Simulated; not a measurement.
## Electronic structure of AlH6NO2 in real space

Input file:

```
crystal:
  periodic: [false, false, false]
  atoms:
    - { symbol: Al, position_ang: [0.037174, -0.405747, 0.113973] }
    - { symbol: H, position_ang: [-0.226139, -0.303121, 1.651109] }
    - { symbol: O, position_ang: [1.628277, -0.517734, -0.445873] }
    - { symbol: H, position_ang: [1.864689, -0.590576, -1.358201] }
    - { symbol: O, position_ang: [-1.217403, -0.400112, -1.025074] }
    - { symbol: H, position_ang: [-2.140029, -0.426558, -0.828274] }
    - { symbol: "N", position_ang: [0.03887, 2.476854, 1.306131] }
    - { symbol: H, position_ang: [0.957036, 2.516521, 0.908337] }
    - { symbol: H, position_ang: [-0.651836, 2.629385, 0.597399] }
    - { symbol: H, position_ang: [-0.105838, 1.567387, 1.756873] }
basis:
  gaussian: { orbitals: "6-31G*" }
hamiltonian:
  xc: hf
relax:
  f_tol: 0.03
  max_steps: 50
output:
  orbitals: {}
```

Command:

```sh
dft run input.yaml --threads 1 --pin off --max-ram 2048MiB --backend cpu --events-out ev --progress --plain --runs-dir out
```

The fields are those of the run's last geometry, not of the input's.

The calculation used an electronic-structure code, RHF/6-31G*.

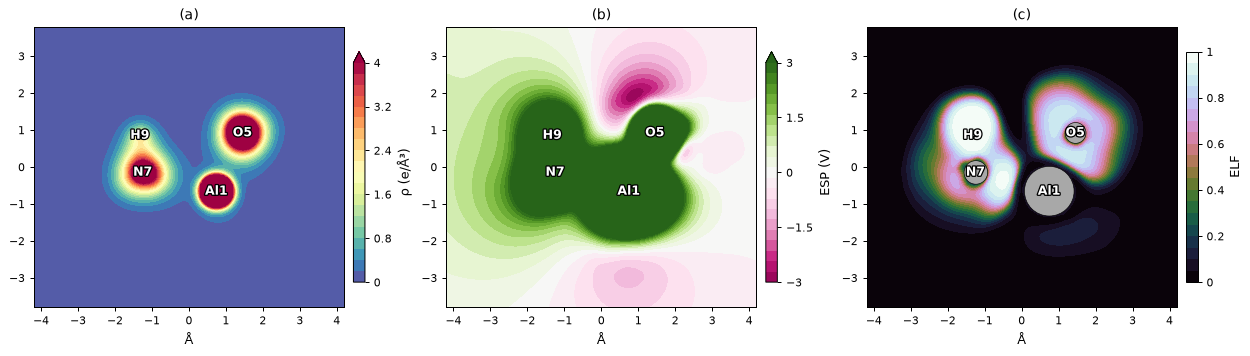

Figure 1. (a) electron density; (b) molecular electrostatic potential; (c) electron localisation function on the plane of atoms O5, Al1 and N7. Grey discs cover the atomic cores in the ELF map.

### Describe what can be read from this map.

The section cuts through Al, O, N and H sites.
Al–O (1.73 Å): ρ is about 0.81 e/Å³ halfway; the ELF peaks at about 0.90 in the valence shell of O, 0.6 Å from its nucleus, and is about 0.45 at the midpoint.
Al–N (2.05 Å): the density is about 0.47 e/Å³ at the midpoint; the ELF peaks at about 0.95 between the atoms, as expected for a shared but strongly polarised pair.
N–H (1.01 Å): ρ is about 2.9 e/Å³ halfway; the ELF climbs to about 1 towards the hydrogen, as it does in any bond to H: a covalent bond by its length.
The ELF also peaks beside O5, away from the bonds: lone-pair regions.
In this plane, outside the dense part of the molecule, the potential is most negative (−2.9 V) near O5.

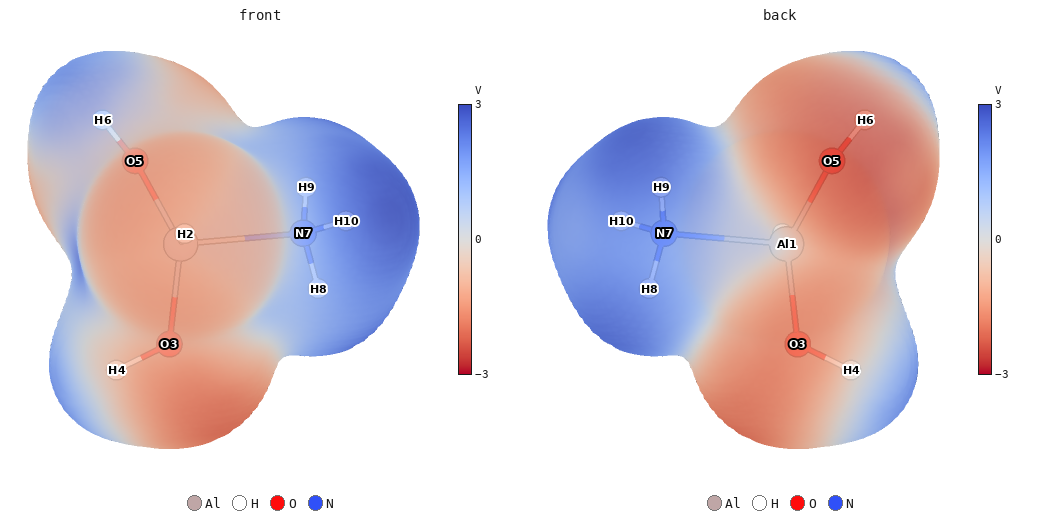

Figure 2. The molecular electrostatic potential painted on the density surface at 0.002 e/bohr³, seen from the front and from behind; the colour scale runs from red (negative) to blue (positive).

### Describe the electrostatic potential map.

The most negative region (about −2.3 V) lies over O5, the most positive (about +2.8 V) over H10. O5 is a likely acceptor of a hydrogen bond.

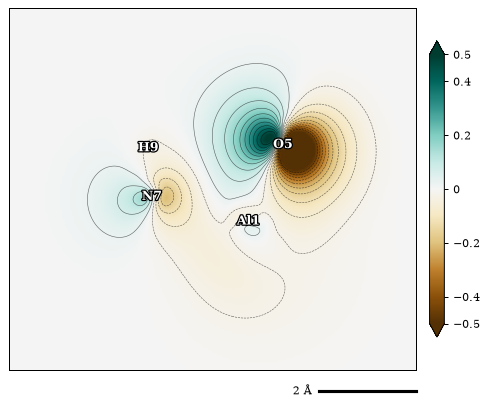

Figure 3. The HOMO−1 on the plane of atoms Al1, N7 and H9 (values in Å⁻³ᐟ²; the overall sign is arbitrary).

### Describe this orbital and give its energy.

By Hirshfeld shares it lies mainly on O5 (about 55 %) and O3 (about 30 %). Its energy is −11.95 eV.

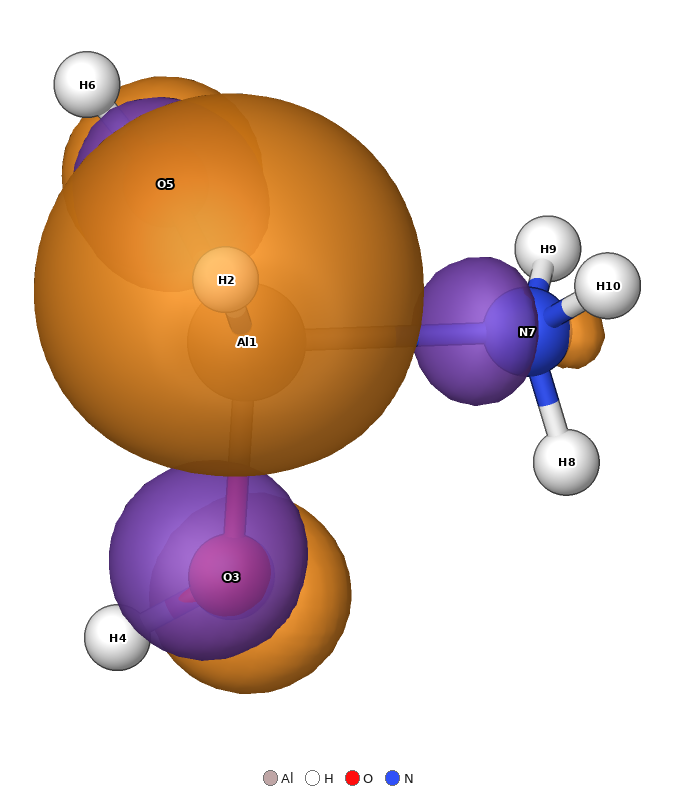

Figure 4. The HOMO at ±0.1 Å⁻³ᐟ² (orange and purple are the two phases), seen across its widest extent.

### Where does this orbital lie, and at what energy?

It lies mainly on H2 (about 45 %), Al1 (about 25 %), O3 (about 10 %) and O5 (about 10 %). Its energy is −10.75 eV.

Cost: the run behind this (10 atoms in its input) took 51 s of wall time on one thread of Arm Neoverse V1, with a peak memory of 0.13 GiB. The host was shared, so the time is rough. The program was a development build.
